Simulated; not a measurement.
# Dielectric response of BN (10-10) films, part 5 of 5

Wanted: ε of wurtzite BN (10-10) by finite fields on slabs, and the band edges against the vacuum where run.

Plane-wave DFT, PBEsol, built-in PAW (set soft_1); PAW set soft_1 (the session's first sound run).

So far, gap on the k-mesh (eV): step 2 (relaxing the film, 12 atoms, units 3) 3.58; step 18 (single point, 24 atoms, units 6, field 0.1 V/Å) 3.63; step 19 (single point, 24 atoms, units 6, field -0.1 V/Å) 3.63; step 21 (relaxing in the field, 24 atoms, units 6, field 0.05 V/Å) 3.75; step 22 (relaxing in the field, 24 atoms, units 6, field -0.05 V/Å) 3.75.

## Step 26: The same run with other settings: hamiltonian.xc = "pbe"

This step: plane-wave DFT, PBEsol, built-in PAW (set soft_1), but for the change named below.

System of this step: BN (10-10), 3 units. The cell holds 12 atoms: 6 B and 6 N. Its edges and angles: a = 2.550 Å, b = 4.220 Å, c = 23.153 Å, α = 90.0°, β = 90.0°, γ = 90.0°. It derives from BN (wurtzite BN). Vacuum lies along c.

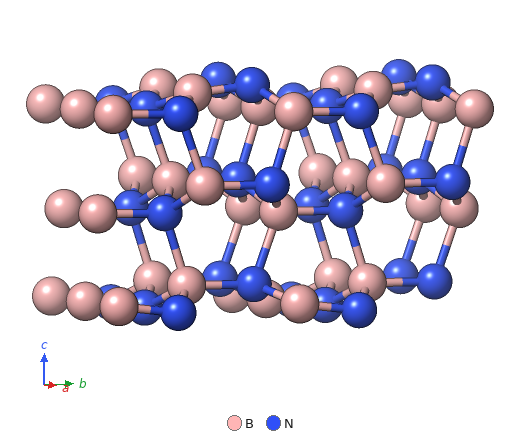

The cell of this step (boron pink, nitrogen blue). 2×2×1 cells are drawn. Some periodic images of atoms are drawn too.

A run with a changed input: it repeats the earlier run at 0.1 V/Å, 3 units with hamiltonian.xc from pbesol to pbe.

File input.yaml:

```yaml
crystal:
  lattice:
    - [2.55, 0.0, 0.0]
    - [0.0, 4.22, 0.0]
    - [0.0, 0.0, 23.1528511525]
  atoms:
    - { symbol: B, position: [0.0, 0.0286925021, 0.398930723] }
    - { symbol: "N", position: [0.0, 0.3568820426, 0.3920240738] }
    - { symbol: B, position: [0.5, 0.4952819245, 0.4155062432] }
    - { symbol: "N", position: [0.5, 0.8670787211, 0.4159257658] }
    - { symbol: B, position: [0.5, 0.0037828782, 0.4859452298] }
    - { symbol: "N", position: [0.5, 0.3732820139, 0.4856361582] }
    - { symbol: B, position: [0.0, 0.5037828788, 0.5140547662] }
    - { symbol: "N", position: [0.0, 0.8732820116, 0.5143638466] }
    - { symbol: B, position: [0.0, -0.0047181204, 0.5844937494] }
    - { symbol: "N", position: [0.0, 0.3670786752, 0.5840742418] }
    - { symbol: B, position: [0.5, 0.5286924668, 0.601069277] }
    - { symbol: "N", position: [0.5, 0.8568820056, 0.6079759252] }
kpoints:
  mp_grid: { grid: [10, 6, 1] }
hamiltonian:
  xc: pbe
  pseudopotentials: { kind: paw, paw: { folder: soft_1 } }
scf:
  occupations: { method: fixed }
  convergence: { dr2_threshold: 1.0e-10 }
efield:
  axis: 3
  dipole_correction: true
  ramp_position: 0.928
  ramp_width: 0.144
  amplitude: 0.1
output:
  write_potential: true
  write_density: true
  volumetric_format: npy
```

On the command line:

```sh
dft run input.yaml --threads 4 --pin off --max-ram 8192MiB --backend cpu --events-out ev --progress --plain --runs-dir out
```

Numbers of over 12 decimals in the logs are rounded to 6 here.

Log:

```text
[...]
Crystal: 12 atoms, lattice volume = 249.148 Å³
Basis set: ecut = 420 eV, 4867 PW (Γ)
Bands: 36, of which v1, the nominal top of the filled ones, is band 24 counted from 1 (23 counted from 0)
Symmetry: 2 space group operations
k-points: 24 of 60 (time reversal used)
[...]
SCF iter   1: F=—  HF=-3258.619845 eV  |F-HF|=—  |Δ(HF+E_count)|=         —  Δρ=9.89e-2  dr2=2.30e1  ethr=3.10e-3  p=0.043 e·Å  D=3.11e-2 V/Å  ΔV_dip=-0.72 eV  dr2_dipole=4.76e-4  V_vac-E_F(+/−)=11.89/10.69 eV  ⟨swp⟩=5.4  Hψ=4350  notcnv=0  defer=238
[...]
SCF iter  13: F=-3250.971613 eV  HF=-3250.971613 eV  |F-HF|=2.59e-11  |Δ(HF+E_count)|=  2.25e-10  Δρ=1.28e-7  dr2=1.60e-11  ethr=1.00e-12  p=0.035 e·Å  D=2.57e-2 V/Å  ΔV_dip=-0.59 eV  dr2_dipole=5.21e-15  V_vac-E_F(+/−)=6.75/5.43 eV  ⟨swp⟩=28.2  Hψ=7257  notcnv=0
SCF 1 converged in 13 iterations: F = -3250.971613 eV  dr2 = 1.60e-11
[...]
SCF converged after 13 iterations
[...]
Free energy (F): -3250.971613 eV
[...]
Internal energy: -3250.971613 eV  (E = F + TS)
E sigma→0 (E₀):  -3250.971613 eV
Fermi energy:    -1.186667 eV
Dipole field:    D = 0.025682 V/Å  (p = 0.035360 e·Å, saw-weighted, corrected)
Work function:   not extracted (applied field tilts the vacuum); planar V_es + V_field profile in the machine report
[...]
--- Band table (eV; the first three rows and the last of 24) ---
  k-point 0: bands = [... 20 lower, -2.4135, -2.4006, -1.8887, -1.1867, 3.6179, 4.1292, 4.6536, 4.9755, ... 8 higher]
  k-point 1: bands = [... 20 lower, -2.8273, -2.4461, -2.1176, -1.3337, 3.5949, 4.1293, 4.7411, 5.0629, ... 8 higher]
  k-point 2: bands = [... 20 lower, -3.3342, -2.6725, -2.2407, -1.5685, 3.5177, 3.9312, 5.1617, 5.3721, ... 8 higher]
  k-point 23: bands = [... 20 lower, -4.4575, -4.4393, -2.3349, -2.2431, 2.4176, 2.5073, 6.1672, 6.1936, ... 8 higher]
```

Run time: 9.3 s. Hardware: 4 threads of Arm Neoverse V1, shared host; peak memory 0.61 GiB.

This step gave:

- gap on the k-mesh: 3.604 eV
- dipole along the normal: 0.03536 e·Å

```tsv
quantity	this run	earlier run	difference
dipole along the normal (e·Å)	0.03536	0.03538	-2.2e-5
gap on the k-mesh (eV)	3.604	3.539	0.065
```

What moves beyond 0.01 in its unit (for the dipole 0.5 % and 5e-5 e·Å): gap on the k-mesh (+0.0653 eV).

## Step 27: The same run with other settings: scf.occupations.method = "tetrahedron"

This step: plane-wave DFT, PBEsol, built-in PAW (set soft_1).

Another changed input: it repeats the earlier run at 0.1 V/Å, 3 units with scf.occupations.method from fixed to tetrahedron.

Changes to input.yaml since step 26:

```diff
@@ -21,6 +21,6 @@
 hamiltonian:
-  xc: pbe
-  pseudopotentials: { kind: paw, paw: { folder: soft_1 } }
+  xc: pbesol
+  pseudopotentials: { kind: paw, paw: { folder: soft_1 }, xc_functional: pbe }
 scf:
-  occupations: { method: fixed }
+  occupations: { method: tetrahedron }
   convergence: { dr2_threshold: 1.0e-10 }
```

Log:

```text
band count auto-derived: 37 (N_el = 48.0; filled up to band 24; 36 by the electrons, moments and atoms)
[...]
Crystal: 12 atoms, lattice volume = 249.148 Å³
Basis set: ecut = 420 eV, 4867 PW (Γ)
Bands: 37, of which v1, the nominal top of the filled ones, is band 24 counted from 1 (23 counted from 0)
Symmetry: 2 space group operations
k-points: 24 of 60 (time reversal used)
[...]
SCF iter   1: F=—  HF=-3207.239356 eV  |F-HF|=—  |Δ(HF+E_count)|=         —  Δρ=9.55e-2  dr2=2.15e1  ethr=3.10e-3  p=0.043 e·Å  D=3.11e-2 V/Å  ΔV_dip=-0.72 eV  dr2_dipole=4.68e-4  V_vac-E_F(+/−)=11.83/10.63 eV  ⟨swp⟩=9.1  Hψ=5467  notcnv=0  defer=66
[...]
SCF iter  13: F=-3199.899439 eV  HF=-3199.899439 eV  |F-HF|=4.55e-13  |Δ(HF+E_count)|=  2.45e-10  Δρ=1.28e-7  dr2=1.81e-11  ethr=1.00e-12  p=0.035 e·Å  D=2.57e-2 V/Å  ΔV_dip=-0.59 eV  dr2_dipole=5.02e-15  V_vac-E_F(+/−)=6.81/5.49 eV  ⟨swp⟩=18.0  Hψ=5674  notcnv=0
SCF 1 converged in 13 iterations: F = -3199.899439 eV  dr2 = 1.81e-11
[...]
SCF converged after 13 iterations
[...]
Free energy (F): -3199.899439 eV
[...]
Internal energy: -3199.899439 eV  (E = F + TS)
E sigma→0 (E₀):  -3199.899439 eV
Fermi energy:    -1.244851 eV
Dipole field:    D = 0.025697 V/Å  (p = 0.035382 e·Å, saw-weighted, corrected)
Work function:   not extracted (applied field tilts the vacuum); planar V_es + V_field profile in the machine report
[...]
--- Band table (eV; the first three rows and the last of 24) ---
  k-point 0: bands = [... 20 lower, -2.4665, -2.4571, -1.9283, -1.2449, 3.6144, 4.1465, 4.6188, 4.8668, ... 9 higher]
  k-point 1: bands = [... 20 lower, -2.8777, -2.5142, -2.1592, -1.3952, 3.5676, 4.1216, 4.7014, 4.9625, ... 9 higher]
  k-point 2: bands = [... 20 lower, -3.3908, -2.7185, -2.3110, -1.6336, 3.4647, 3.8815, 5.0649, 5.2721, ... 9 higher]
  k-point 23: bands = [... 20 lower, -4.5198, -4.5019, -2.4072, -2.3164, 2.2941, 2.3826, 6.0202, 6.0446, ... 9 higher]
```

It took 8.8 s on 4 threads; peak memory 0.62 GiB.

This step gave:

```
gap on the k-mesh       : 3.539 eV
dipole along the normal : 0.03538 e·Å
```

```tsv
quantity	this run	earlier run	difference
dipole along the normal (e·Å)	0.03538	0.03538	1.4e-7
gap on the k-mesh (eV)	3.539	3.539	-4.3e-7
```

Nothing in the table moves by 0.01 in its unit (for the dipole 0.5 % and 5e-5 e·Å).

## Step 28: Results

* electronic ε from the thickness series: 4.47
* static ε from the thickness series: 6.13
* local electronic ε, middle of 6 units: 4.64

In words: The films give an electronic ε of 4.47 and a static ε of 6.13. The slope of the series and the field inside the thickest film give 4.47 and 4.64, in agreement. Ions raise ε from 4.47 to 6.13. The static value rests on two thicknesses alone. The in-plane lattice constants are held at typed bulk values. Semilocal functionals tend to overestimate the electronic ε a little.

[Logs are printed without paths, hosts, clocks, repeated set-up lines and the standing remarks that a program may print on its own settings, such as how far it seeks lower states.]

[Hosts, paths, dates, database ids (printed as entryN), source tags and the programs' standing remarks are cut or masked in the printed files.]

[Maps of the electrostatic potential energy from the program leave out the sawtooth potential of an applied field or a dipole correction, so their vacuum need not be flat; planar profiles and work functions include it.]
